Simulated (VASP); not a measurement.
**Si: a series in a change of volume**

Wanted: the response of Si to a change of volume, as a table, with a fit that predicts a row left out.

Calculated with VASP 6.6.1; LDA; plane waves and PAW (Si), in the first sound run; inputs show where later runs differ.

### 1. Starting point

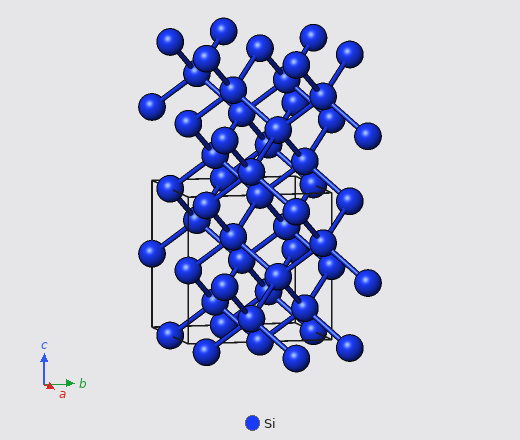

The cell as given, slightly off an axis (silicon blue). 2×1×2 cells are drawn. This picture shows the conventional cell, with its axes. Some periodic images of atoms are drawn too.

### 2. Relax the crystal, LDA

The series starts from the cell that this level prefers, so that zero strain is near zero stress.

This step took 2 runs in a row; the last is shown.

Level: LDA; plane waves and PAW (Si).

The input, INCAR:

```
SYSTEM = Si
PREC = Accurate
ENCUT = 450
EDIFF = 1E-07
NELM = 120
ISMEAR = 0
SIGMA = 0.02
LREAL = .FALSE.
ALGO = Normal
GGA = CA
NBANDS = 10
LASPH = .TRUE.
LORBIT = 11
LWAVE = .FALSE.
LCHARG = .FALSE.
KPAR = 24
IBRION = 2
NSW = 40
ISIF = 3
EDIFFG = -0.005
POTIM = 0.4
```

The input, POSCAR:

```
Si
1.0
    0.0000000000      2.7014008244      2.7014008244
    2.7014008244      0.0000000000      2.7014008244
    2.7014008244      2.7014008244      0.0000000000
Si
2
Direct
    0.0000000000      0.0000000000      0.0000000000
    0.2500000000      0.2500000000      0.2500000000
```

The input, KPOINTS:

```
Automatic mesh
0
Gamma
10 10 10
0 0 0
```

PAW data sets: Si (LDA family, release 64).

Run with:

```bash
mpirun -np 24 vasp_std
```

What it wrote:

```text
[banner, memory and clock lines left out]
running   24 mpi-ranks, on    1 nodes
[...]
|                                                                             |
|           W    W    AA    RRRRR   N    N  II  N    N   GGGG   !!!           |
|           W    W   A  A   R    R  NN   N  II  NN   N  G    G  !!!           |
|           W    W  A    A  R    R  N N  N  II  N N  N  G       !!!           |
|           W WW W  AAAAAA  RRRRR   N  N N  II  N  N N  G  GGG   !            |
|           WW  WW  A    A  R   R   N   NN  II  N   NN  G    G                |
|           W    W  A    A  R    R  N    N  II  N    N   GGGG   !!!           |
|                                                                             |
|     For optimal performance we recommend to set                             |
|       NCORE = 2 up to number-of-cores-per-socket                            |
|     NCORE specifies how many cores store one orbital (NPAR=cpu/NCORE).      |
|     This setting can greatly improve the performance of VASP for DFT.       |
[...]
|     Unfortunately you need to use the default for GW and RPA                |
|     calculations (for HF NCORE is supported but not extensively tested      |
|     yet).                                                                   |
|                                                                             |

 LDA part: xc-table for (Slater(with rela. corr.)+CA(PZ))
 , standard interpolation
 POSCAR, INCAR and KPOINTS ok, starting setup
[...]
entering main loop
       N       E                     dE             d eps       ncg     rms          rms(c)
DAV:   1     0.406882481670E+01    0.40688E+01   -0.29265E+03   940   0.545E+02
DAV:   2    -0.117240577801E+02   -0.15793E+02   -0.15019E+02  1370   0.817E+01
DAV:   3    -0.121866801231E+02   -0.46262E+00   -0.46172E+00  1156   0.123E+01
DAV:   4    -0.121903766434E+02   -0.36965E-02   -0.36960E-02  1228   0.142E+00
[...]
DAV:   9    -0.119190083082E+02    0.25935E-04   -0.21563E-04  1186   0.847E-02    0.615E-02
DAV:  10    -0.119190135503E+02   -0.52421E-05   -0.13933E-05  1080   0.238E-02    0.306E-02
DAV:  11    -0.119190134771E+02    0.73178E-07   -0.75385E-07  1174   0.511E-03
   1 F= -.11919013E+02 E0= -.11919013E+02  d E =-.119190E+02
[...]
reached required accuracy - stopping structural energy minimisation
```

Run time: 2.8 s. Hardware: 24 MPI ranks of Intel Xeon Platinum 8559C (Emerald Rapids), shared host; peak memory 3.3 GiB; 42 s of CPU time.

Lines that name or quote the potential files are left out of all logs, and their timing lines are given in words.

Parts of OUTCAR (step 2):

```text
  Total        0.0006490      0.0006490      0.0006490      0.0000000      0.0000000      0.0000000
  in kB        0.0263726      0.0263726      0.0263726      0.0000000      0.0000000      0.0000000
  external PRESSURE =       0.0263726 kB  Pullay stress =       0.0000000 kB

 POSITION                                       TOTAL-FORCE (eV/Angst)
 -----------------------------------------------------------------------------------
      0.00000      0.00000      0.00000         0.000000      0.000000      0.000000
      1.35070      1.35070      1.35070        -0.000000     -0.000000     -0.000000
 -----------------------------------------------------------------------------------
    total drift:                                0.000000      0.000000     -0.000000

  FREE ENERGIE OF THE ION-ELECTRON SYSTEM (eV)
  ---------------------------------------------------
  free  energy   TOTEN  =       -11.9190134771 eV

  energy  without entropy=      -11.9190134771  energy(sigma->0) =      -11.91901348

 reached required accuracy - stopping structural energy minimisation

[... 3 further parts left out ...]
[key lines of the parts left out:]
E-fermi :   6.0354
```

Read from the output:

```
energy(sigma→0) of the program : -11.9190 eV
stress, compression positive   : xx, yy, zz 0.00, 0.00, 0.00 GPa
volume                         : 39.427 Å³
ionic steps                    : 1
```

### 3. Relax at fixed volume, LDA

One member in full: the volume is scaled by 1.04, and the cell is held.

Level: LDA; plane waves and PAW (Si).

INCAR: that of step 2 with these lines changed.

```diff
@@ -15,7 +15,8 @@
 LCHARG = .FALSE.
-KPAR = 24
+KPAR = 6
 IBRION = 2
 NSW = 40
-ISIF = 3
-EDIFFG = -0.005
+ISIF = 2
+EDIFFG = -0.004
 POTIM = 0.4
+MAXMIX = 40
```

The input, POSCAR:

```
Si
1.0
    0.0000000000      2.7369496487      2.7369496487
    2.7369496487      0.0000000000      2.7369496487
    2.7369496487      2.7369496487      0.0000000000
Si
2
Direct
    0.0000000000      0.0000000000      0.0000000000
    0.2500000000      0.2500000000      0.2500000000
```

KPOINTS is that of step 2.

Run with:

```bash
mpirun -np 6 vasp_std
```

What it wrote:

```text
[banner, memory and clock lines left out]
running    6 mpi-ranks, on    1 nodes
[...]
[... a notice as in an earlier step ...]

 LDA part: xc-table for (Slater(with rela. corr.)+CA(PZ))
 , standard interpolation
 POSCAR, INCAR and KPOINTS ok, starting setup
[...]
entering main loop
       N       E                     dE             d eps       ncg     rms          rms(c)
DAV:   1     0.336031672225E+01    0.33603E+01   -0.30453E+03   940   0.557E+02
DAV:   2    -0.116974513001E+02   -0.15058E+02   -0.14377E+02  1376   0.776E+01
DAV:   3    -0.121430599724E+02   -0.44561E+00   -0.44472E+00  1170   0.119E+01
DAV:   4    -0.121469213836E+02   -0.38614E-02   -0.38609E-02  1198   0.140E+00
[...]
DAV:   9    -0.119013958832E+02    0.22430E-04   -0.19381E-04  1160   0.809E-02    0.592E-02
DAV:  10    -0.119014015378E+02   -0.56546E-05   -0.12813E-05  1092   0.230E-02    0.262E-02
DAV:  11    -0.119014014794E+02    0.58376E-07   -0.62015E-07  1152   0.466E-03
   1 F= -.11901401E+02 E0= -.11901401E+02  d E =-.119014E+02
[...]
reached required accuracy - stopping structural energy minimisation
```

The job ended after 3.8 s (6 MPI ranks; peak memory 0.73 GiB).

OUTCAR, selected parts (step 3):

```text
  Total       -0.8922569     -0.8922569     -0.8922569      0.0000000     -0.0000000      0.0000000
  in kB      -34.8634281    -34.8634281    -34.8634281      0.0000000     -0.0000000      0.0000000
  external PRESSURE =     -34.8634281 kB  Pullay stress =       0.0000000 kB

 POSITION                                       TOTAL-FORCE (eV/Angst)
 -----------------------------------------------------------------------------------
      0.00000      0.00000      0.00000         0.000000      0.000000      0.000000
      1.36847      1.36847      1.36847        -0.000000     -0.000000     -0.000000
 -----------------------------------------------------------------------------------
    total drift:                                0.000000      0.000000     -0.000000

  FREE ENERGIE OF THE ION-ELECTRON SYSTEM (eV)
  ---------------------------------------------------
  free  energy   TOTEN  =       -11.9014014794 eV

  energy  without entropy=      -11.9014014794  energy(sigma->0) =      -11.90140148

[... 2 parts as in an earlier step ...]

[... 2 further parts left out ...]
[key lines of the parts left out:]
E-fermi :   5.6865
```

This run gave:

* energy(sigma→0) of the program: -11.9014 eV
* stress, compression positive: xx, yy, zz -3.49, -3.49, -3.49 GPa
* ionic steps: 1

### 4. Band edges, HSE06 with spin-orbit coupling

Short lines in KPOINTS_OPT sample the zone centre along and across the axis, for masses, and the other valleys.

Level: HSE06, spin-orbit coupling; plane waves and PAW (Si).

The input, INCAR:

```
SYSTEM = Si
PREC = Accurate
ENCUT = 450
EDIFF = 1E-06
NELM = 100
ISMEAR = 0
SIGMA = 0.02
LREAL = .FALSE.
ALGO = Normal
LHFCALC = .TRUE.
AEXX = 0.25
GGA = PE
HFSCREEN = 0.2
LASPH = .TRUE.
LNONCOLLINEAR = .TRUE.
MAGMOM = 0 0 0 0 0 0
NBANDS = 18
GGA_COMPAT = .FALSE.
LSORBIT = .TRUE.
PRECFOCK = Fast
LWAVE = .FALSE.
LCHARG = .FALSE.
KPAR = 6
```

POSCAR is that of step 3.

The input, KPOINTS:

```
Automatic mesh
0
Gamma
5 5 5
0 0 0
```

The input, KPOINTS_OPT:

```
Line mode
6
Line-mode
Reciprocal
  0.00000000   0.00000000   0.00000000
  0.02177995   0.02177995  -0.00000000

  0.00000000   0.00000000   0.00000000
  0.00000000  -0.02177995  -0.02177995

  0.31000000   0.31000000   0.00000000
  0.50000000   0.50000000   0.00000000

  0.00000000   0.31000000   0.31000000
  0.00000000   0.50000000   0.50000000

  0.45000000   0.45000000   0.45000000
  0.50000000   0.50000000   0.50000000

  0.45000000   0.00000000   0.00000000
  0.50000000   0.00000000   0.00000000

  0.42500000   0.42500000   0.00000000
  0.42500000   0.44677995   0.02177995

  0.50000000   0.50000000   0.50000000
  0.48459925   0.51540075   0.50000000
```

Run with:

```bash
mpirun -np 6 vasp_ncl
```

What it wrote:

```text
[banner, memory and clock lines left out]
running    6 mpi-ranks, on    1 nodes
[...]
[... a notice as in an earlier step ...]

|                                                                             |
|               ----> ADVICE to this user running VASP <----                  |
|                                                                             |
|     You enforced a specific xc type in the INCAR file but a different       |
|     [... a line on the potential file left out ...]
|     I HOPE YOU KNOW WHAT YOU ARE DOING!                                     |
|                                                                             |

 LDA part: xc-table for (Slater+PW92), standard interpolation
 found WAVECAR, reading the header
 POSCAR, INCAR and KPOINTS ok, starting setup
[...]
reading WAVECAR
 the WAVECAR file was read successfully
 initial charge from wavefunction
 entering main loop
       N       E                     dE             d eps       ncg     rms          rms(c)
DAV:   1    -0.126035616301E+02   -0.12604E+02   -0.76242E-01   364   0.650E+00    0.516E+00
DAV:   2    -0.126096229363E+02   -0.60613E-02   -0.23952E-02   414   0.116E+00    0.352E+00
DAV:   3    -0.126082300255E+02    0.13929E-02   -0.52919E-04   428   0.188E-01    0.207E+00
DAV:   4    -0.126076729492E+02    0.55708E-03   -0.13178E-04   412   0.850E-02    0.119E+00
[...]
DAV:   8    -0.126073949504E+02    0.59863E-05   -0.30559E-06   440   0.119E-02    0.118E-01
DAV:   9    -0.126073935634E+02    0.13870E-05   -0.10299E-06   346   0.703E-03    0.666E-02
DAV:  10    -0.126073934129E+02    0.15050E-06   -0.42490E-07   258   0.461E-03
   1 F= -.12607393E+02 E0= -.12607393E+02  d E =-.180644E-13  mag=     0.0000     0.0000     0.0000
 Start KPOINTS_OPT (optional k-point list driver)
k-point batch [1-10\48]
       N       E                     dE             ncg
DAV:   1     0.437628004635E+03    0.42735E+03      360
DAV:   2     0.198900829380E+03   -0.23873E+03      458
DAV:   3     0.163941732157E+03   -0.34959E+02      416
DAV:   4     0.162834558139E+03   -0.11072E+01      416
DAV:   5     0.162820872951E+03   -0.13685E-01      412
DAV:   6     0.162820569909E+03   -0.30304E-03      438
DAV:   7     0.162820561339E+03   -0.85703E-05      464
DAV:   8     0.162820561123E+03   -0.21650E-06      360
[...]
k-point batch [41-48\48]
       N       E                     dE             ncg
DAV:   1     0.657243166733E+03   -0.16441E+04      288
DAV:   2     0.484490935274E+03   -0.17275E+03      358
DAV:   3     0.471897961495E+03   -0.12593E+02      360
DAV:   4     0.471713258029E+03   -0.18470E+00      384
DAV:   5     0.471710977381E+03   -0.22806E-02      384
DAV:   6     0.471710948395E+03   -0.28986E-04      384
DAV:   7     0.471710947964E+03   -0.43136E-06      320
```

The job ended after 3.8 min (6 MPI ranks; peak memory 2 GiB; 23 min of CPU time).

OUTCAR, selected parts (step 4):

```text
  LATTYP: Found a face centered cubic cell.
 ALAT       =     5.4738992974

 Subroutine GETGRP returns: Found 48 space group operations
 (whereof 24 operations were pure point group operations)

The static configuration has the point symmetry T_d .
 The point group associated with its full space group is O_h .

 Found     10 irreducible k-points:

   k-points           NKPTS =     10   k-points in BZ     NKDIM =    125   number of bands    NBANDS=     18

   dimension x,y,z NGX =    28 NGY =   28 NGZ =   28
   dimension x,y,z NGXF=    56 NGYF=   56 NGZF=   56

   ENCUT  =  450.0 eV  33.07 Ry    5.75 a.u.   6.69  6.69  6.69*2*pi/ulx,y,z

   NELECT =       8.0000    total number of electrons

  exchange ACFDT corr.  =         0.00000000  see jH, gK, PRB 81, 115126

 E-fermi :   5.4306

 k-point     1 :       0.0000    0.0000    0.0000
  band No.  band energies     occupation
    ...
      4       5.2832      1.00000
      5       5.3346      1.00000
      6       5.3346      1.00000
      7       5.3346      1.00000
      8       5.3346      1.00000
      9       8.6348      0.00000
     10       8.6348      0.00000
     11       8.6720      0.00000
     12       8.6720      0.00000
     13       8.6720      0.00000
    ...

 k-point     2 :       0.2000    0.0000    0.0000
  band No.  band energies     occupation
    ...
      4       2.1015      1.00000
      5       4.7049      1.00000
      6       4.7049      1.00000
      7       4.7386      1.00000
      8       4.7386      1.00000
      9       8.2303      0.00000
     10       8.2303      0.00000
     11       9.4801      0.00000
     12       9.4801      0.00000
     13       9.5044      0.00000
    ...

 POSITION                                       TOTAL-FORCE (eV/Angst)
 -----------------------------------------------------------------------------------
      0.00000      0.00000      0.00000         0.000000      0.000000     -0.000000
      1.36847      1.36847      1.36847        -0.000000     -0.000000      0.000000
 -----------------------------------------------------------------------------------
    total drift:                                0.000033      0.000002      0.000005

  FREE ENERGIE OF THE ION-ELECTRON SYSTEM (eV)
  ---------------------------------------------------
  free  energy   TOTEN  =       -12.6073934129 eV

  energy  without entropy=      -12.6073934129  energy(sigma->0) =      -12.60739341

 Spin-Orbit-Coupling matrix elements
 Ion:    1  E_soc:     -0.0003262
 Ion:    2  E_soc:     -0.0003262

[... 1 part as in an earlier step ...]

[... 7 further parts left out ...]
```

Read from the output:

| Property | Result |
| --- | --- |
| energy(sigma→0) of the program | -12.6074 eV |

(Part 1 of 2 ends here.)

[Lines on the potential files, build, host, timing and source positions are cut from VASP's logs without a mark.]

[Logs are printed without paths, hosts, clocks, repeated set-up lines and the standing remarks that a program may print on its own settings, such as how far it seeks lower states.]

[Hosts, paths, dates, database ids (printed as entryN), source tags and the programs' standing remarks are cut or masked in the printed files.]

[In band tables of VASP the shares of atoms and orbitals are scaled to a sum of 1 inside the atoms' spheres.]
